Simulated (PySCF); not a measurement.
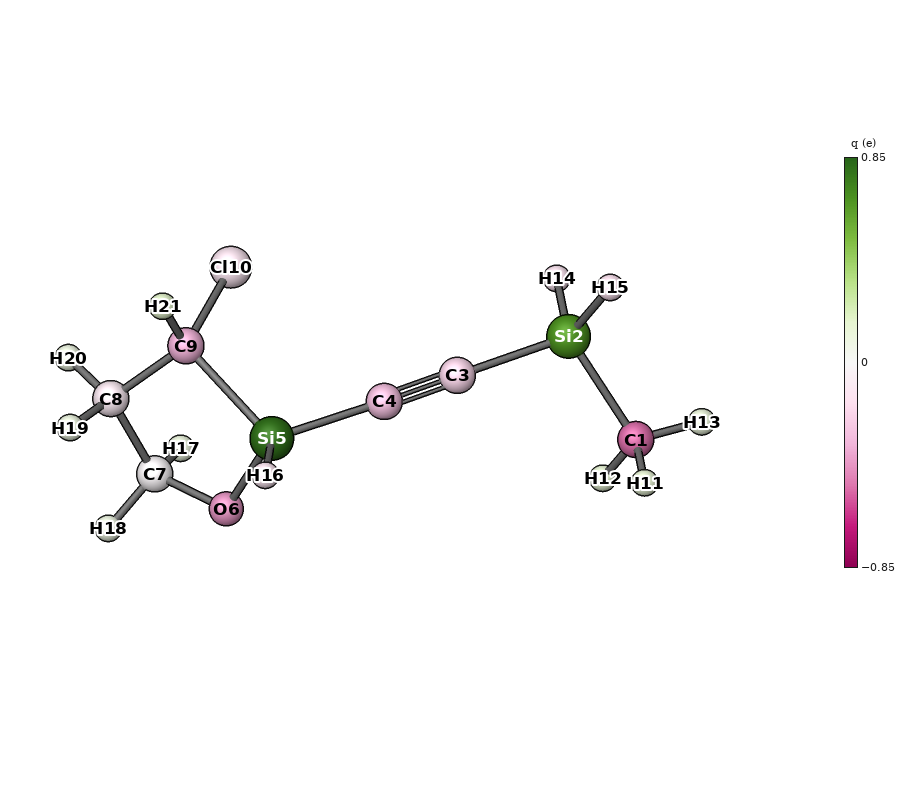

Atoms are coloured by their ESP-fitted charges. Computed geometry: GFN2-xTB optimisation. No frequency run is at hand to confirm it as a minimum. Method: PBE0/pcSseg-1, gas phase (PySCF 2.14.0).

List the ESP-fitted charges.

```tsv
atom	value (e)
C1	−0.52
Si2	0.67
C3	−0.20
C4	−0.30
Si5	0.80
O6	−0.42
C7	−0.02
C8	−0.10
C9	−0.35
Cl10	−0.12
H11	0.14
H12	0.14
H13	0.12
H14	−0.13
H15	−0.15
H16	−0.12
H17	0.10
H18	0.09
H19	0.10
H20	0.09
H21	0.17
```

The geometry is semi-empirical. Around Si such bond lengths and angles can be off by a tenth of an ångström or more and by several degrees, and values that hang on the shape move with them.

Run time: the PBE0/pcSseg-1 NMR shielding run behind this (21 atoms in its input) took 61 s of wall time on one thread of Intel Xeon Platinum 8488C, with a peak memory of 1.1 GiB. The host was shared with other jobs.
